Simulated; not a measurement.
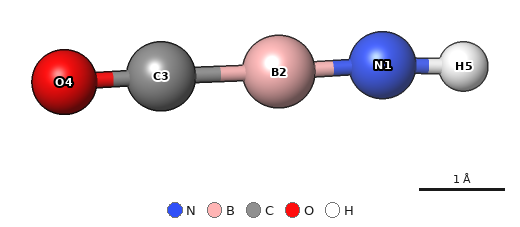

This is the input geometry for a relaxation of CHBNO (multiplicity 2). A ball-and-stick model, seen at a tilt.

The run was meant to prepare an end point of a later path (hydrogen shift) calculation, from a guessed geometry; whether the relaxed structure still is that end point isn't judged here.

The calculation used an electronic-structure code, UKS B3LYP-D4/def2-SVP.

The input:
```yaml
crystal:
  periodic: [false, false, false]
  atoms:
    - { symbol: "N", position_ang: [-1.01585, 0.86527, 0.30649] }
    - { symbol: B, position_ang: [-0.08581, 0.06314, 0.02256] }
    - { symbol: C, position_ang: [0.98491, -0.84949, -0.2632] }
    - { symbol: O, position_ang: [1.86435, -1.59152, -0.51901] }
    - { symbol: H, position_ang: [-1.7476, 1.5126, 0.45317] }
magnetization:
  spin_polarized: true
  initial_magnetization: 1
basis:
  gaussian: { orbitals: def2-SVP }
hamiltonian:
  xc: b3lyp
  dispersion: d4
relax:
  f_tol: 0.02
  max_steps: 50
```

Run as
```bash
dft run input.yaml --threads 1 --pin off --max-ram 2048MiB --backend cpu --events-out ev --progress --plain --runs-dir out
```

Predict the outcome.

Answer. After 12 geometry steps the energy has fallen by 2.15 kcal/mol. The largest force component goes from 0.95 to 0.017 eV/Å. The atom that moves furthest after the best rigid fit is C3 (0.27 Å). By element the largest moves are C 0.27 Å, O 0.19 Å, H 0.04 Å, B 0.04 Å, N 0.01 Å. Among the contacts that change: B2–C3 1.436 → 1.513 Å, N1–B2 1.261 → 1.249 Å, N1–H5 0.988 → 1.000 Å. Among the angles between lasting bonds that change: B2–C3–O4 178.9° → 145.4°, N1–B2–C3 178.4° → 166.0°, B2–N1–H5 175.5° → 172.3°.

The structure at the end:

```xyz
5

N    -1.0117    0.8579    0.2969
B    -0.0791    0.0849   -0.0060
C     0.9860   -0.9895   -0.0371
O     1.8466   -1.4830   -0.6713
H    -1.7418    1.5297    0.4177
```

After the run, drawn alike:

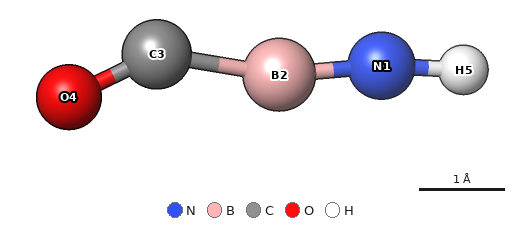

The B3LYP-D4/def2-SVP relaxation behind this (5 atoms in its input) needed 1.7 min of wall time on one thread of Arm Neoverse N1, with a peak memory of 0.16 GiB. The host was shared, and the program was a development build.
